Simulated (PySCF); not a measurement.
**NMR shielding calculation of C$_{7}$H$_{9}$BSi**

- system: C$_{7}$H$_{9}$BSi, SMILES CC#CBC1=CC=C[SiH2]1
- method: GIAO PBE0/pcSseg-1 NMR shielding, non-relativistic, IEF-PCM acetonitrile (PySCF 2.14.0)

The geometry comes from this level: GFN2-xTB. Figures and captions count atoms from 1; the log counts them from 0 in places.

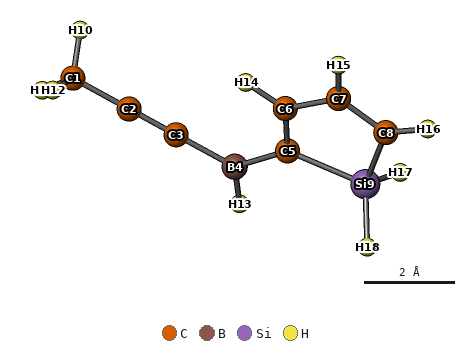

The input geometry (ball-and-stick view, seen at a tilt; atoms are numbered from 1 in the order of the input). Bond lengths as drawn: B–C 1.50 to 1.54 Å, B–H 1.18 Å, C–C 1.21 to 1.45 Å, C–H 1.08 to 1.09 Å, C–Si 1.89 to 1.90 Å and H–Si 1.46 Å.

### The input
```
{"job": {"kind": "nmr", "xc": "PBE0", "basis": "pcSseg-1", "solvent": "acetonitrile", "pop": false}, "charge": 0, "multiplicity": 1}
C      3.861579    -1.093091     1.009446
C      2.715757    -0.722172     0.209205
C      1.758517    -0.412008    -0.461522
B      0.564877    -0.023796    -1.287001
C     -0.785858     0.265371    -0.604953
C     -0.990242     0.187672     0.734652
C     -2.315417     0.488874     1.235164
C     -3.229384     0.821573     0.312031
Si    -2.429789     0.777126    -1.398490
H      3.603804    -1.925290     1.665610
H      4.695978    -1.387796     0.372276
H      4.168964    -0.247125     1.625389
H      0.674749     0.057021    -2.454662
H     -0.207725    -0.088311     1.430019
H     -2.513369     0.436277     2.297957
H     -4.246904     1.064947     0.569298
H     -3.020446    -0.244988    -2.265808
H     -2.403060     2.093674    -2.040173
```

The first line tells a small driver script what to run in PySCF; the rest is the geometry in Å.

Run as:
```bash
OMP_NUM_THREADS=1 python <driver script> task.json out
```

### What the program printed
```
coarse grid: 15896 points
cycle   1  E = -585.7619129720  dE =  1.166e+00  |g| = 4.853e-01  |ddm| = 4.181e+00
cycle   2  E = -585.7349164325  dE =  2.700e-02  |g| = 5.823e-01  |ddm| = 1.092e+00
cycle   3  E = -585.8216078457  dE = -8.669e-02  |g| = 1.635e-01  |ddm| = 6.183e-01
cycle   4  E = -585.8281948373  dE = -6.587e-03  |g| = 3.771e-02  |ddm| = 1.446e-01
cycle   5  E = -585.8285172769  dE = -3.224e-04  |g| = 1.494e-02  |ddm| = 4.284e-02
cycle   6  E = -585.8285734792  dE = -5.620e-05  |g| = 3.659e-03  |ddm| = 1.535e-02
cycle   7  E = -585.8285767585  dE = -3.279e-06  |g| = 1.201e-03  |ddm| = 4.205e-03
final grid: 149944 points
cycle   8  E = -585.8815410826  dE = -3.449e-05  |g| = 7.713e-03  |ddm| = 4.553e-02
cycle   9  E = -585.8815348125  dE =  6.270e-06  |g| = 9.090e-03  |ddm| = 1.539e-02
cycle  10  E = -585.8815571552  dE = -2.234e-05  |g| = 1.340e-03  |ddm| = 8.635e-03
cycle  11  E = -585.8815576296  dE = -4.744e-07  |g| = 3.790e-04  |ddm| = 1.487e-03
cycle  12  E = -585.8815576611  dE = -3.152e-08  |g| = 1.279e-04  |ddm| = 3.513e-04
cycle  13  E = -585.8815576648  dE = -3.688e-09  |g| = 5.026e-05  |ddm| = 1.378e-04
cycle  14  E = -585.8815576654  dE = -6.112e-10  |g| = 1.358e-05  |ddm| = 4.501e-05
```

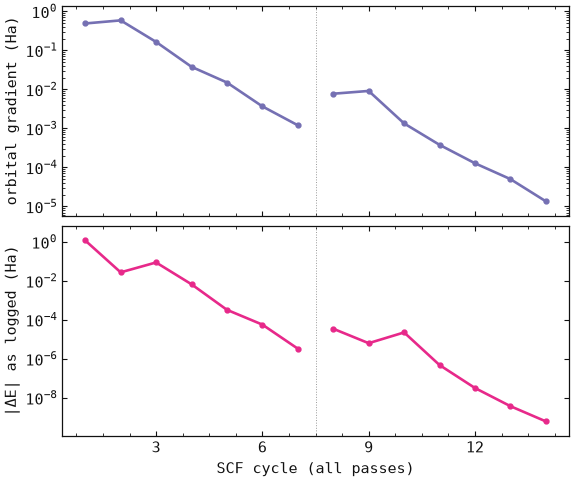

Convergence of the self-consistent field: orbital gradient and size of the energy change against the SCF cycle. The dotted line marks the change from a coarse to the final integration grid. The first 7 cycles use a coarse grid, the final grid takes over at cycle 8, and the field converges after 14 cycles in all.

```
converged SCF energy = -585.8815576654

GIAO shielding tensors (ppm)
atom      isotropic    diamagn.    paramagn.     s11        s22        s33       span
  0 C      179.910     252.528     -72.618    172.074    173.825    193.830     21.757
  1 C       46.417     277.247    -230.830    -24.452     -3.810    167.514    191.966
  2 C       90.348     255.182    -164.834     -1.428      1.511    270.961    272.389
  3 B       51.855     196.626    -144.771      3.930     25.207    126.427    122.496
  4 C       34.685     260.500    -225.815    -65.807    -15.850    185.713    251.520
  5 C        7.308     256.293    -248.984   -101.484     -9.316    132.725    234.209
  6 C       29.305     254.828    -225.524    -87.133     33.223    141.824    228.957
  7 C       30.310     262.813    -232.503    -83.746      4.647    170.028    253.774
  8 Si     389.677     882.277    -492.600    321.434    396.961    450.638    129.204
  9 H       29.095      29.749      -0.654     24.354     27.422     35.509     11.155
 10 H       29.142      24.571       4.571     24.046     27.400     35.981     11.935
 11 H       29.091      28.948       0.143     24.569     27.251     35.453     10.884
 12 H       25.738      31.049      -5.311     23.514     24.907     28.793      5.279
 13 H       23.016      35.986     -12.969     20.931     21.436     26.681      5.750
 14 H       23.835      30.965      -7.130     21.825     22.426     27.255      5.430
 15 H       24.269      28.854      -4.585     22.020     24.409     26.379      4.359
 16 H       26.965      28.921      -1.956     23.763     25.015     32.118      8.354
 17 H       26.965      28.920      -1.955     23.761     25.020     32.114      8.353
```

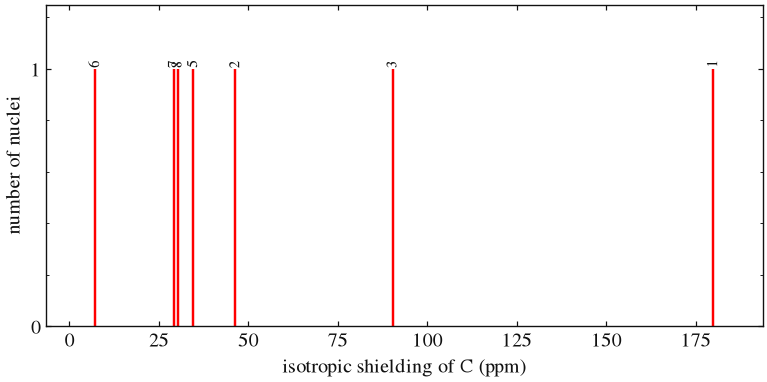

Isotropic shieldings of the carbon nuclei in this fixed geometry, labelled by atom number; shielding grows to the right, so chemical shift grows to the left. The least shielded is C6 (7.3 ppm), the most shielded C1 (179.9 ppm).

### Results in brief

| quantity | value |
| --- | --- |
| outcome | converged |
| total energy | −585.881558 hartree |
| HOMO | −6.95 eV |
| LUMO | −2.53 eV |
| dipole moment | 2.71 D |
| isotropic shielding, C | 7.3 to 179.9 ppm |
| isotropic shielding, B | 51.9 ppm |
| isotropic shielding, Si | 389.7 ppm |
| isotropic shielding, H | 23.0 to 29.1 ppm |
| hardware | 1 CPU thread, shared host |
| wall time | 31 s |
| peak memory | 1 GiB |

Hardware used: one thread of Arm Neoverse V1. The machine was shared with other jobs.
